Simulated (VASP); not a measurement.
## Cu under biaxial strain in the (001) plane

How do stress and energy of Cu follow biaxial strain in the (001) plane?

Main program and level: VASP 6.6.1; r2SCAN; plane waves and PAW (Cu), in the first sound run; inputs show where later runs differ.

### Step 1. Starting point

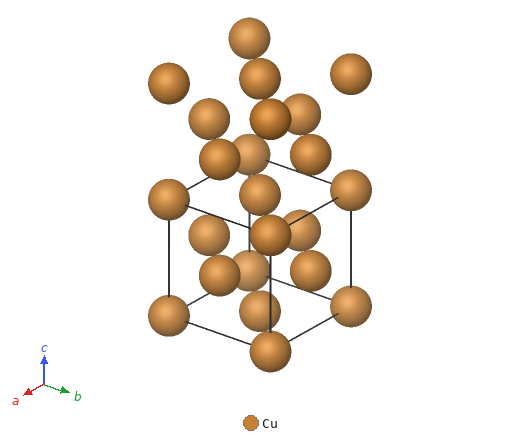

The starting structure, seen from a free direction (copper orange). 1×1×2 cells are drawn. This picture shows the conventional cell, with its axes. Some periodic images of atoms are drawn too.

Structure file:

```cif
data_structure
_symmetry_space_group_name_H-M 'Fm-3m'
_symmetry_Int_Tables_number 225
_cell_length_a 3.6100
_cell_length_b 3.6100
_cell_length_c 3.6100
_cell_angle_alpha 90.000
_cell_angle_beta 90.000
_cell_angle_gamma 90.000
_cell_volume 47.05
loop_
_atom_site_label
_atom_site_type_symbol
_atom_site_symmetry_multiplicity
_atom_site_Wyckoff_symbol
_atom_site_fract_x
_atom_site_fract_y
_atom_site_fract_z
_atom_site_occupancy
Cu1 Cu 4 a 0.00000 0.00000 0.00000 1
```

### Step 2. Relax the crystal, r2SCAN

The series starts from the cell that this level prefers, so that zero strain is near zero stress.

This step took 2 runs in a row; the last is shown.

Level: r2SCAN; plane waves and PAW (Cu).

INCAR reads:

```
SYSTEM = Cu
PREC = Accurate
ENCUT = 450
EDIFF = 1E-07
NELM = 120
ISMEAR = 1
SIGMA = 0.15
LREAL = .FALSE.
ALGO = Normal
METAGGA = R2SCAN
LASPH = .TRUE.
NBANDS = 11
LORBIT = 11
LWAVE = .FALSE.
LCHARG = .FALSE.
KPAR = 8
IBRION = 2
NSW = 40
ISIF = 3
EDIFFG = -0.005
POTIM = 0.4
```

POSCAR reads:

```
Cu
1.0
    0.0000000000      1.7883977538      1.7883977538
    1.7883977538      0.0000000000      1.7883977538
    1.7883977538      1.7883977538      0.0000000000
Cu
1
Direct
    0.0000000000      0.0000000000      0.0000000000
```

KPOINTS reads:

```
Automatic mesh
0
Gamma
28 28 28
0 0 0
```

PAW data sets: Cu (PBE family, release 64).

Started as:

```bash
$ mpirun -np 8 vasp_std
```

Log:

```text
[banner, memory and clock lines left out]
running    8 mpi-ranks, on    1 nodes
[...]
|                                                                             |
|           W    W    AA    RRRRR   N    N  II  N    N   GGGG   !!!           |
|           W    W   A  A   R    R  NN   N  II  NN   N  G    G  !!!           |
|           W    W  A    A  R    R  N N  N  II  N N  N  G       !!!           |
|           W WW W  AAAAAA  RRRRR   N  N N  II  N  N N  G  GGG   !            |
|           WW  WW  A    A  R   R   N   NN  II  N   NN  G    G                |
|           W    W  A    A  R    R  N    N  II  N    N   GGGG   !!!           |
|                                                                             |
|     For optimal performance we recommend to set                             |
|       NCORE = 2 up to number-of-cores-per-socket                            |
|     NCORE specifies how many cores store one orbital (NPAR=cpu/NCORE).      |
|     This setting can greatly improve the performance of VASP for DFT.       |
[...]
|     You enforced a specific xc type in the INCAR file but a different       |
|     [... a line on the potential file left out ...]
|     I HOPE YOU KNOW WHAT YOU ARE DOING!                                     |
|                                                                             |

 LDA part: xc-table for (None), standard interpolation
 POSCAR, INCAR and KPOINTS ok, starting setup
[...]
entering main loop
       N       E                     dE             d eps       ncg     rms          rms(c)
DAV:   1     0.305628344314E+02    0.30563E+02   -0.51466E+03 15011   0.154E+03
DAV:   2    -0.123105589378E+02   -0.42873E+02   -0.39768E+02 14017   0.198E+02
DAV:   3    -0.133613292214E+02   -0.10508E+01   -0.10459E+01 15730   0.388E+01
DAV:   4    -0.133688208189E+02   -0.74916E-02   -0.74907E-02 15145   0.285E+00
[...]
DAV:  14    -0.108268805765E+02    0.79672E-06   -0.77095E-07 14330   0.170E-02    0.601E-04
DAV:  15    -0.108268803989E+02    0.17753E-06   -0.10203E-08  8235   0.205E-03    0.233E-04
DAV:  16    -0.108268803380E+02    0.60959E-07   -0.75999E-09  7332   0.148E-03
   1 F= -.10826880E+02 E0= -.10827000E+02  d E =-.108269E+02
[...]
reached required accuracy - stopping structural energy minimisation
```

Wall time 50 s (8 MPI ranks of AMD EPYC 7R43, shared host); peak memory 1.1 GiB; 5.9 min of CPU time.

The logs omit lines about the potential files and the build; timing stands in the text.

Parts of OUTCAR (step 2):

```text
  Total       -0.0025113     -0.0025113     -0.0025113      0.0000000      0.0000000      0.0000000
  in kB       -0.3517059     -0.3517059     -0.3517059      0.0000000      0.0000000      0.0000000
  external PRESSURE =      -0.3517059 kB  Pullay stress =       0.0000000 kB

 POSITION                                       TOTAL-FORCE (eV/Angst)
 -----------------------------------------------------------------------------------
      0.00000      0.00000      0.00000         0.000000      0.000000     -0.000000
 -----------------------------------------------------------------------------------
    total drift:                                0.000000     -0.000000      0.000000

  FREE ENERGIE OF THE ION-ELECTRON SYSTEM (eV)
  ---------------------------------------------------
  free  energy   TOTEN  =       -10.8268803380 eV

  energy  without entropy=      -10.8272404290  energy(sigma->0) =      -10.82700037

 reached required accuracy - stopping structural energy minimisation

[... 3 further parts left out ...]
[key lines of the parts left out:]
E-fermi :   7.8088
```

Numbers from this step:

| Item | Value |
| --- | --- |
| energy(sigma→0) of the program | -10.8270 eV |
| stress, compression positive | xx, yy, zz -0.04, -0.04, -0.04 GPa |
| volume | 11.440 Å³ |
| ionic steps | 1 |

### Step 3. Strain along the normal, r2SCAN

One member in full: the plane is strained by -1 %, and the strain along the normal is moved by secant steps until the normal stress is under 0.012 GPa or five steps are spent; the atoms relax at each step.

This step took 3 runs, each at a new trial strain with the atoms of the one before; the last is shown.

Level: r2SCAN; plane waves and PAW (Cu).

Changes to INCAR since step 2:

```diff
@@ -15,7 +15,7 @@
 LCHARG = .FALSE.
-KPAR = 8
-IBRION = 2
-NSW = 40
-ISIF = 3
-EDIFFG = -0.005
-POTIM = 0.4
+KPAR = 2
+IBRION = 1
+NSW = 25
+ISIF = 2
+EDIFFG = -0.004
+POTIM = 0.3
```

POSCAR reads:

```
Cu
1.0
    0.0000000000      1.7705137760      1.8121879450
    1.7705137760      0.0000000000      1.8121879450
    1.7705137760      1.7705137760      0.0000000000
Cu
1
Direct
    0.0000000000      0.0000000000      0.0000000000
```

KPOINTS is that of step 2.

Started as:

```bash
$ mpirun -np 2 vasp_std
```

Log:

```text
[banner, memory and clock lines left out]
running    2 mpi-ranks, on    1 nodes
[...]
[... a notice as in an earlier step ...]

 LDA part: xc-table for (None), standard interpolation
 POSCAR, INCAR and KPOINTS ok, starting setup
[...]
entering main loop
       N       E                     dE             d eps       ncg     rms          rms(c)
DAV:   1     0.304970414131E+02    0.30497E+02   -0.51309E+03 39652   0.155E+03
DAV:   2    -0.123139288637E+02   -0.42811E+02   -0.39724E+02 36784   0.199E+02
DAV:   3    -0.133555288360E+02   -0.10416E+01   -0.10352E+01 40772   0.388E+01
DAV:   4    -0.133630593223E+02   -0.75305E-02   -0.75295E-02 39820   0.286E+00
[...]
DAV:  14    -0.108252676251E+02    0.84869E-06   -0.78878E-07 37695   0.173E-02    0.496E-04
DAV:  15    -0.108252674867E+02    0.13839E-06   -0.71110E-09 21464   0.157E-03    0.222E-04
DAV:  16    -0.108252674261E+02    0.60535E-07   -0.72798E-09 18722   0.145E-03
   1 F= -.10825267E+02 E0= -.10825373E+02  d E =-.108253E+02
 BRION: g(F)=  0.000E+00 g(S)=  0.000E+00
 reached required accuracy - stopping structural energy minimisation
```

The job ended after 12 min (2 MPI ranks; peak memory 0.46 GiB; 19 min of CPU time).

OUTCAR, selected parts (step 3):

```text
  Total        0.1201298      0.1201298     -0.0000098      0.0000000      0.0000000      0.0000000
  in kB       16.9406275     16.9406275     -0.0013832      0.0000000      0.0000000      0.0000000
  external PRESSURE =      11.2932906 kB  Pullay stress =       0.0000000 kB

 POSITION                                       TOTAL-FORCE (eV/Angst)
 -----------------------------------------------------------------------------------
      0.00000      0.00000      0.00000         0.000000      0.000000      0.000000
 -----------------------------------------------------------------------------------
    total drift:                                0.000000     -0.000000      0.000000

  FREE ENERGIE OF THE ION-ELECTRON SYSTEM (eV)
  ---------------------------------------------------
  free  energy   TOTEN  =       -10.8252674261 eV

  energy  without entropy=      -10.8255855508  energy(sigma->0) =      -10.82537347

[... 1 part as in an earlier step ...]

[... 3 further parts left out ...]
[key lines of the parts left out:]
E-fermi :   7.8987
```

This run gave:

| Property | Result |
| --- | --- |
| energy(sigma→0) of the program | -10.8254 eV |
| stress, compression positive | xx, yy, zz 1.69, 1.69, 0.00 GPa |
| ionic steps | 1 |

### Step 4. The whole series

The other members went through these steps as far as the tables show, with the same cutoff and, step by step, the same mesh; 28 runs are not shown. The session took 9.3 core hours (wall time by ranks) on a shared machine.

| in-plane strain (%) | strain along the normal (%) | in-plane stress, tension positive (GPa) | energy above the unstrained row (meV/atom) |
| --- | --- | --- | --- |
| -2.000 | 2.662 | -3.665 | 5.912 |
| -1.500 | 1.990 | -2.658 | 3.402 |
| -1.000 | 1.330 | -1.694 | 1.625 |
| -0.500 | 0.657 | -0.821 | 0.503 |
| 0 | -0.014 | 0.015 | 0.000 |
| 0.500 | -0.705 | ? | ? |
| 1.000 | -1.439 | 1.372 | 0.716 |
| 1.500 | -2.148 | 1.996 | 1.783 |
| 2.000 | -2.883 | 2.498 | 3.291 |

### Step 5. A fit to the known rows

A least-squares parabola through the 8 rows shown, with e the strain in %: stress = − 0.1450 e² + 1.543 e − 0.006092 (GPa), r.m.s. residual 0.013 GPa.

At e = 0.5 this predicts 0.729 GPa.

### Step 6. The withheld row

The calculation gives 0.765 GPa, so the prediction is 0.036 GPa too low, more than twice the residual of the fit.

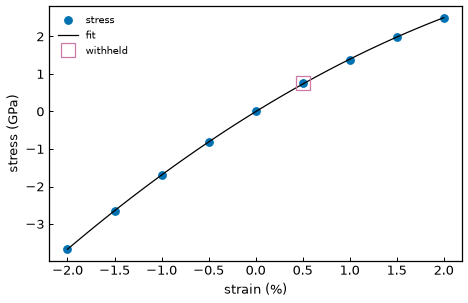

The rows, the fit and the withheld row.

Slopes at zero strain, from cubics through all rows: strain ratio -1.375, stress over strain 155 GPa.

### Step 7. Results

```yaml
error_of_the_predicted_stress: -0.036 GPa
ratio_of_normal_to_in_plane_strain: -1.375
biaxial_modulus: 155 GPa
```

**Reading.** As a check, the curvature of the energy gives 161 GPa for the same modulus (energy per volume = M × strain²), 4 % from the slope of the stress. The energy also has a linear term worth 0.27 GPa that the stress column lacks, a mark of the finite basis or of the smearing. These are static values: temperature and zero-point motion are left out. In a metal the slopes also depend on mesh and smearing, which were held through the series.

[Lines on the potential files, build, host, timing and source positions are cut from VASP's logs without a mark.]

[Logs are printed without paths, hosts, clocks, repeated set-up lines and the standing remarks that a program may print on its own settings, such as how far it seeks lower states.]

[Hosts, paths, dates, database ids (printed as entryN), source tags and the programs' standing remarks are cut or masked in the printed files.]

[In band tables of VASP the shares of atoms and orbitals are scaled to a sum of 1 inside the atoms' spheres.]
